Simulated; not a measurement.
# Scatterers in a linear Au-Cl chain, part 5 of 6

Which defect blocks the current most, and in which spin?

DFT PBE, plane waves, PAW; relaxation of a chain's period (the session's first sound run).

So far, conductance of the junction (G₀): step 5 (transmission between the leads, 14 atoms, spin collinear …) 2.3e-9. Also absolute moment (μB): step 4 (relaxing the junction, 14 atoms, spin collinear, defect one …) 3.91; step 5 3.95.

### Step 8. Relaxation of the scattering region, 15 atoms, spin none, defect S placed at the side, top site

This step: DFT PBE, plane waves, PAW; relaxation of a junction in a chain, ends held.

System of this step: linear Au-Cl chain, S placed at the side, top site. The cell holds 15 atoms: 7 Au, 7 Cl and 1 S. Its edges and angles: a = 7.500 Å, b = 7.500 Å, c = 32.187 Å, α = 90.0°, β = 90.0°, γ = 90.0°. Regions: held atoms, 12 atoms (6 Au and 6 Cl); free atoms, 3 atoms (1 Au, 1 Cl and 1 S). Vacuum lies along a and b. The structure's axis is c.

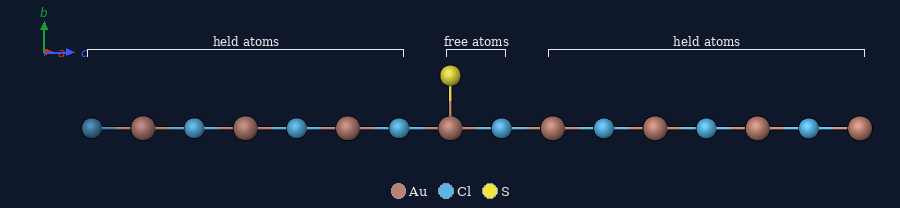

The cell of this step (gold pink, chlorine blue, sulfur yellow). Some periodic images of atoms are drawn too.

3 atoms at the defect are free to relax, while 12 stay where the perfect chain has them, so that the ends still repeat as a lead.

The input, input.yaml:

```yaml
crystal:
  lattice:
    - [7.5, 0.0, 0.0]
    - [0.0, 7.5, 0.0]
    - [0.0, 0.0, 32.1867395177]
  atoms:
    - { symbol: Au, position: [0.5, 0.5, 0.0] }
    - { symbol: Cl, position: [0.5, 0.5, 0.071428571] }
    - { symbol: Au, position: [0.5, 0.5, 0.142857143] }
    - { symbol: Cl, position: [0.5, 0.5, 0.214285714] }
    - { symbol: Au, position: [0.5, 0.5, 0.285714286] }
    - { symbol: Cl, position: [0.5, 0.5, 0.357142857] }
    - { symbol: Au, position: [0.5, 0.5, 0.428571429] }
    - { symbol: Cl, position: [0.5, 0.5, 0.5] }
    - { symbol: Au, position: [0.5, 0.5, 0.571428571] }
    - { symbol: Cl, position: [0.5, 0.5, 0.642857143] }
    - { symbol: Au, position: [0.5, 0.5, 0.714285714] }
    - { symbol: Cl, position: [0.5, 0.5, 0.785714286] }
    - { symbol: Au, position: [0.5, 0.5, 0.857142857] }
    - { symbol: Cl, position: [0.5, 0.5, 0.928571429] }
    - { symbol: S, position: [0.5, 0.811693333, 0.428571429] }
kpoints:
  mp_grid: { grid: [1, 1, 2] }
scf:
  occupations: { method: fermi_dirac, width: 0.05 }
hamiltonian:
  xc: pbe
relax:
  constraints: [{ sites: [0, 1, 2, 3, 4, 5, 8, 9, 10, 11, 12, 13] }]
  f_tol: 0.03
  max_steps: 40
```

Launch:

```bash
dft run input.yaml --threads 4 --pin off --max-ram 8192MiB --backend cpu --events-out ev --progress --plain --runs-dir out
```

Numbers of over 12 decimals in the logs are rounded to 6 here.

What it wrote:

```text
[...]
Crystal: 15 atoms, lattice volume = 1810.504 Å³
Basis set: ecut = 420 eV, 35483 PW (Γ), exchange–correlation on 108×108×432 points (8 copies of the dense FFT grid, shifted against one another)
Bands: 113, of which v1, the nominal top of the filled ones, is band 94 counted from 1 (93 counted from 0)
Symmetry: 2 space group operations
k-points: 2
[...]
SCF iter   1: F=—  HF=-100499.391844 eV  |F-HF|=—  |Δ(HF+E_count)|=         —  Δρ=6.13e-3  dr2=1.61e0  ethr=1.77e-3  ⟨swp⟩=9.0  Hψ=942  notcnv=0  defer=9
[...]
SCF iter  12: F=-100499.247870 eV  HF=-100499.247874 eV  |F-HF|=3.25e-6  |Δ(HF+E_count)|=   3.85e-6  Δρ=1.65e-5  dr2=7.02e-6  ethr=1.20e-8  ⟨swp⟩=4.0  Hψ=726  notcnv=0
SCF 1 converged in 12 iterations: F = -100499.247870 eV  dr2 = 7.02e-6
[...]
relax step   1: F+E_penalty+E_count = -100499.24787049 eV  Δ(F+E_penalty+E_count) = +0.000e0 eV  max|allowed force component| = 9.179e-1 eV/Å  Δτ_max = 0.0000 Å  (12 SCF iters, dr2 threshold 2.25e-5 eV, accepted)
[...]
SCF iter  11: F=-100499.443515 eV  HF=-100499.443541 eV  |F-HF|=2.60e-5  |Δ(HF+E_count)|=   2.01e-6  Δρ=3.41e-5  dr2=3.62e-5  ethr=2.80e-8  ⟨swp⟩=4.0  Hψ=652  notcnv=0
SCF 2 converged in 11 iterations: F = -100499.443515 eV  dr2 = 3.62e-5
relax step   2: F+E_penalty+E_count = -100499.44351533 eV  Δ(F+E_penalty+E_count) = -1.956e-1 eV  max|allowed force component| = 1.037e0 eV/Å  Δτ_max = 0.1947 Å  (11 SCF iters, dr2 threshold 5.27e-5 eV, accepted)
SCF iter   1: F=—  HF=-100499.713193 eV  |F-HF|=—  |Δ(HF+E_count)|=         —  Δρ=4.26e-3  dr2=2.49e-1  ethr=1.66e-3  ⟨swp⟩=4.0  Hψ=501  notcnv=0  defer=24
[...]
SCF iter  11: F=-100499.678071 eV  HF=-100499.678111 eV  |F-HF|=3.96e-5  |Δ(HF+E_count)|=   3.07e-6  Δρ=3.87e-5  dr2=4.78e-5  ethr=3.58e-8  ⟨swp⟩=4.0  Hψ=613  notcnv=0
SCF 3 converged in 11 iterations: F = -100499.678071 eV  dr2 = 4.78e-5
relax step   3: F+E_penalty+E_count = -100499.67807108 eV  Δ(F+E_penalty+E_count) = -2.346e-1 eV  max|allowed force component| = 9.364e-1 eV/Å  Δτ_max = 0.1948 Å  (11 SCF iters, dr2 threshold 6.72e-5 eV, accepted)
[... from here on, the SCF cycles and remarks between the steps are left out ...]
relax step   4: F+E_penalty+E_count = -100499.88488990 eV  Δ(F+E_penalty+E_count) = -2.068e-1 eV  max|allowed force component| = 3.257e-1 eV/Å  Δτ_max = 0.1950 Å  (11 SCF iters, dr2 threshold 1.00e-4 eV, accepted)
relax step   5: F+E_penalty+E_count = -100499.99300418 eV  Δ(F+E_penalty+E_count) = -1.081e-1 eV  max|allowed force component| = 4.503e-1 eV/Å  Δτ_max = 0.2000 Å  (16 SCF iters, dr2 threshold 1.28e-5 eV, accepted)
relax step   6: F+E_penalty+E_count = -100500.10105174 eV  Δ(F+E_penalty+E_count) = -1.080e-1 eV  max|allowed force component| = 4.090e-1 eV/Å  Δτ_max = 0.1984 Å  (13 SCF iters, dr2 threshold 2.45e-5 eV, accepted)
relax step   7: F+E_penalty+E_count = -100500.18014569 eV  Δ(F+E_penalty+E_count) = -7.909e-2 eV  max|allowed force component| = 5.938e-1 eV/Å  Δτ_max = 0.1948 Å  (9 SCF iters, dr2 threshold 1.00e-4 eV, accepted)
relax step   8: F+E_penalty+E_count = -100500.30853243 eV  Δ(F+E_penalty+E_count) = -1.284e-1 eV  max|allowed force component| = 7.545e-1 eV/Å  Δτ_max = 0.1949 Å  (11 SCF iters, dr2 threshold 1.00e-4 eV, accepted)
relax step   9: F+E_penalty+E_count = -100500.46565574 eV  Δ(F+E_penalty+E_count) = -1.571e-1 eV  max|allowed force component| = 7.753e-1 eV/Å  Δτ_max = 0.1949 Å  (10 SCF iters, dr2 threshold 1.00e-4 eV, accepted)
relax step  10: F+E_penalty+E_count = -100500.61734267 eV  Δ(F+E_penalty+E_count) = -1.517e-1 eV  max|allowed force component| = 6.308e-1 eV/Å  Δτ_max = 0.1939 Å  (9 SCF iters, dr2 threshold 1.00e-4 eV, accepted)
relax step  11: F+E_penalty+E_count = -100500.73944117 eV  Δ(F+E_penalty+E_count) = -1.221e-1 eV  max|allowed force component| = 8.938e-1 eV/Å  Δτ_max = 0.1950 Å  (11 SCF iters, dr2 threshold 1.00e-4 eV, accepted)
relax step  12: F+E_penalty+E_count = -100500.82475017 eV  Δ(F+E_penalty+E_count) = -8.531e-2 eV  max|allowed force component| = 2.023e-1 eV/Å  Δτ_max = 0.2000 Å  (12 SCF iters, dr2 threshold 1.00e-4 eV, accepted)
relax step  13: F+E_penalty+E_count = -100500.84191920 eV  Δ(F+E_penalty+E_count) = -1.717e-2 eV  max|allowed force component| = 5.945e-1 eV/Å  Δτ_max = 0.1949 Å  (14 SCF iters, dr2 threshold 2.56e-6 eV, accepted)
relax step  14: F+E_penalty+E_count = -100500.89192103 eV  Δ(F+E_penalty+E_count) = -5.000e-2 eV  max|allowed force component| = 4.128e-1 eV/Å  Δτ_max = 0.1953 Å  (11 SCF iters, dr2 threshold 2.21e-5 eV, accepted)
relax step  15: F+E_penalty+E_count = -100500.94985779 eV  Δ(F+E_penalty+E_count) = -5.794e-2 eV  max|allowed force component| = 2.629e-1 eV/Å  Δτ_max = 0.1950 Å  (7 SCF iters, dr2 threshold 8.22e-5 eV, accepted)
relax step  16: F+E_penalty+E_count = -100501.01907482 eV  Δ(F+E_penalty+E_count) = -6.922e-2 eV  max|allowed force component| = 3.844e-1 eV/Å  Δτ_max = 0.1932 Å  (10 SCF iters, dr2 threshold 2.80e-5 eV, accepted)
relax step  17: F+E_penalty+E_count = -100501.11274027 eV  Δ(F+E_penalty+E_count) = -9.367e-2 eV  max|allowed force component| = 4.435e-1 eV/Å  Δτ_max = 0.1912 Å  (8 SCF iters, dr2 threshold 5.99e-5 eV, accepted)
relax step  18: F+E_penalty+E_count = -100501.24161549 eV  Δ(F+E_penalty+E_count) = -1.289e-1 eV  max|allowed force component| = 5.835e-1 eV/Å  Δτ_max = 0.1950 Å  (7 SCF iters, dr2 threshold 1.00e-4 eV, accepted)
relax step  19: F+E_penalty+E_count = -100501.40843736 eV  Δ(F+E_penalty+E_count) = -1.668e-1 eV  max|allowed force component| = 6.925e-1 eV/Å  Δτ_max = 0.1955 Å  (6 SCF iters, dr2 threshold 1.00e-4 eV, accepted)
relax step  20: F+E_penalty+E_count = -100501.59034417 eV  Δ(F+E_penalty+E_count) = -1.819e-1 eV  max|allowed force component| = 4.945e-1 eV/Å  Δτ_max = 0.1948 Å  (6 SCF iters, dr2 threshold 1.00e-4 eV, accepted)
relax step  21: F+E_penalty+E_count = -100501.74204485 eV  Δ(F+E_penalty+E_count) = -1.517e-1 eV  max|allowed force component| = 2.410e-1 eV/Å  Δτ_max = 0.1947 Å  (6 SCF iters, dr2 threshold 1.00e-4 eV, accepted)
relax step  22: F+E_penalty+E_count = -100501.75435428 eV  Δ(F+E_penalty+E_count) = -1.231e-2 eV  max|allowed force component| = 1.635e-1 eV/Å  Δτ_max = 0.1559 Å  (5 SCF iters, dr2 threshold 1.38e-5 eV, accepted)
relax step  23: F+E_penalty+E_count = -100501.75966226 eV  Δ(F+E_penalty+E_count) = -5.308e-3 eV  max|allowed force component| = 4.043e-2 eV/Å  Δτ_max = 0.0536 Å  (5 SCF iters, dr2 threshold 6.35e-6 eV, accepted)
SCF iter   1: F=—  HF=-100501.760457 eV  |F-HF|=—  |Δ(HF+E_count)|=         —  Δρ=1.41e-4  dr2=1.68e-4  ethr=8.24e-7  ⟨swp⟩=2.0  Hψ=459  notcnv=0  defer=24
[...]
SCF iter   5: F=-100501.759772 eV  HF=-100501.759772 eV  |F-HF|=3.01e-9  |Δ(HF+E_count)|=   1.52e-7  Δρ=1.49e-6  dr2=3.36e-8  ethr=5.32e-11  ⟨swp⟩=3.0  Hψ=978  notcnv=0
SCF 24 converged in 5 iterations: F = -100501.759772 eV  dr2 = 3.36e-8
relax step  24: F+E_penalty+E_count = -100501.75977160 eV  Δ(F+E_penalty+E_count) = -1.093e-4 eV  max|allowed force component| = 1.902e-2 eV/Å  Δτ_max = 0.0071 Å  (5 SCF iters, accepted)
SCF converged after 5 iterations
Free energy (F): -100501.759772 eV
[...]
Internal energy: -100501.759427 eV  (E = F + TS)
E sigma→0 (E₀):  -100501.759599 eV
Entropy (-TS):   -0.000345 eV (-0.023 meV/atom)
Fermi energy:    -2.748521 eV
[...]
--- Forces (eV/Å), atoms counted from 1 ---
  atom   1  Au     0.00000000     0.00469746    -0.05028612
  atom   2  Cl     0.00000000     0.00058954     0.05715080
  atom   3  Au     0.00000000    -0.03099540    -0.05248225
  atom   4  Cl     0.00000000    -0.00551712     0.01302462
  atom   5  Au     0.00000000     0.22401371     0.30446617
  atom   6  Cl     0.00000000    -0.18966538    -0.40180130
  atom   7  Au     0.00000000     0.00668673    -0.01052028
  atom   8  Cl     0.00000000    -0.00285106     0.01902089
  atom   9  Au     0.00000000    -0.09519593    -0.03490312
  atom  10  Cl     0.00000000     0.02459503     0.15902708
  atom  11  Au     0.00000000     0.07588345    -0.05348022
  atom  12  Cl     0.00000000     0.00057069     0.04425511
  atom  13  Au     0.00000000    -0.00858368    -0.04795277
  atom  14  Cl     0.00000000    -0.00025555     0.04863085
  atom  15  S      0.00000000    -0.00389586     0.00580197
  max |Σ_I F_I| component: 7.66e-5 eV/Å
--- Relaxed structure (24 steps of the walk, 24 accepted, 0 SCFs on fresh bases) ---
  F+E_penalty+E_count = -100501.75977160 eV   max|allowed force component| = 1.902e-2 eV/Å
  atoms:
    - { symbol: Au, position: [0.5, 0.5, 9.999997311697466e-11] }
    - { symbol: Cl, position: [0.5, 0.5, 0.071429] }
    - { symbol: Au, position: [0.5, 0.5, 0.1428571431] }
    - { symbol: Cl, position: [0.5, 0.5, 0.2142857141] }
    - { symbol: Au, position: [0.5, 0.5, 0.2857142861] }
    - { symbol: Cl, position: [0.5, 0.5, 0.3571428571] }
    - { symbol: Au, position: [0.5, 0.631955, 0.448983] }
    - { symbol: Cl, position: [0.5, 0.424684, 0.503054] }
    - { symbol: Au, position: [0.5, 0.5, 0.5714285711] }
    - { symbol: Cl, position: [0.5, 0.5, 0.6428571431] }
    - { symbol: Au, position: [0.5, 0.5, 0.7142857141] }
    - { symbol: Cl, position: [0.5, 0.5, 0.7857142861] }
    - { symbol: Au, position: [0.5, 0.5, 0.8571428571] }
    - { symbol: Cl, position: [0.5, 0.5, 0.9285714286] }
    - { symbol: S, position: [0.5, 0.760215, 0.386269] }
```

Wall time 2.6 min (4 threads of Arm Neoverse V1, shared host); peak memory 2.3 GiB; 10 min of CPU time.

Step by step (22 of 24):

| step | energy less that of the first step (eV) | largest force component (eV/Å) |
| --- | --- | --- |
| 1 | 0.0000 | 0.9179 |
| 2 | -0.1956 | 1.0371 |
| 3 | -0.4302 | 0.9364 |
| 4 | -0.6370 | 0.3257 |
| 5 | -0.7451 | 0.4503 |
| 6 | -0.8532 | 0.4090 |
| 8 | -1.0607 | 0.7545 |
| 9 | -1.2178 | 0.7753 |
| 10 | -1.3695 | 0.6308 |
| 11 | -1.4916 | 0.8938 |
| 12 | -1.5769 | 0.2023 |
| 13 | -1.5940 | 0.5945 |
| 14 | -1.6441 | 0.4128 |
| 15 | -1.7020 | 0.2629 |
| 16 | -1.7712 | 0.3844 |
| 17 | -1.8649 | 0.4435 |
| 19 | -2.1606 | 0.6925 |
| 20 | -2.3425 | 0.4945 |
| 21 | -2.4942 | 0.2410 |
| 22 | -2.5065 | 0.1635 |
| 23 | -2.5118 | 0.0404 |
| 24 | -2.5119 | 0.0190 |

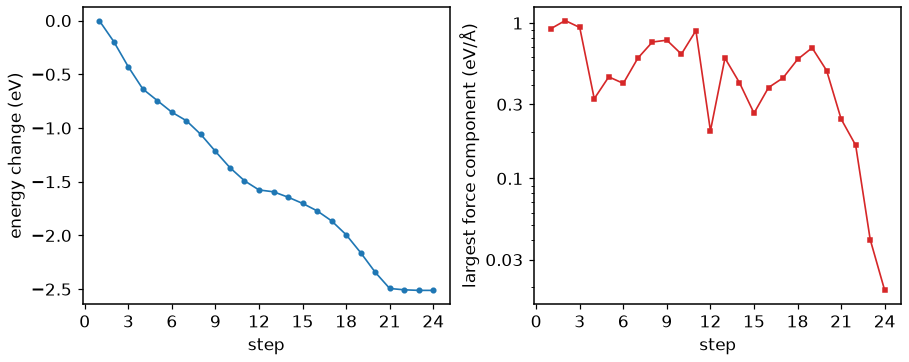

Energy and largest force along the relaxation.

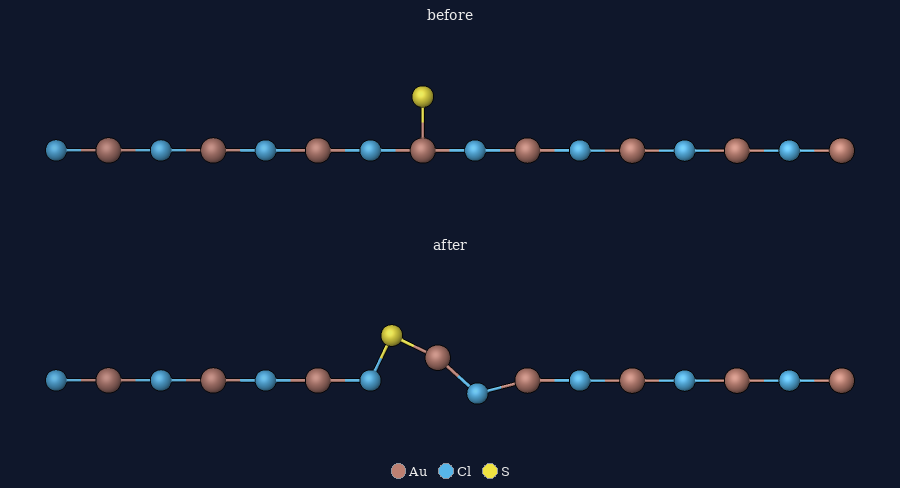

The structure before and after the relaxation, drawn at the same scale.

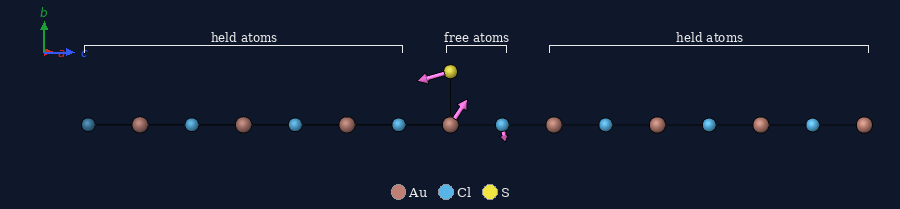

Displacements in the relaxation, scaled; the longest in the cell stands for 1.42 Å. Some periodic images of atoms are drawn too.

The atoms that moved most (Å):

| atom | dx | dy | dz | length |
| --- | --- | --- | --- | --- |
| S15 | 0.000 | -0.386 | -1.362 | 1.415 |
| Au7 | 0.000 | 0.990 | 0.657 | 1.188 |
| Cl8 | 0.000 | -0.565 | 0.098 | 0.573 |

Numbers from this step:

- energy at zero smearing: -100501.7596 eV

The largest force component on a free atom ends at 0.019 eV/Å, under the limit of 0.03. S ends nearest to Cl at 2.17 Å and Au at 2.24 Å. 2 atoms of the wire itself, hydrogen apart, moved by over 0.45 Å, up to 1.19 Å.

[end of part 5 of 6]

[Logs are printed without paths, hosts, clocks, repeated set-up lines and the standing remarks that a program may print on its own settings, such as how far it seeks lower states.]

[Hosts, paths, dates, database ids (printed as entryN), source tags and the programs' standing remarks are cut or masked in the printed files.]
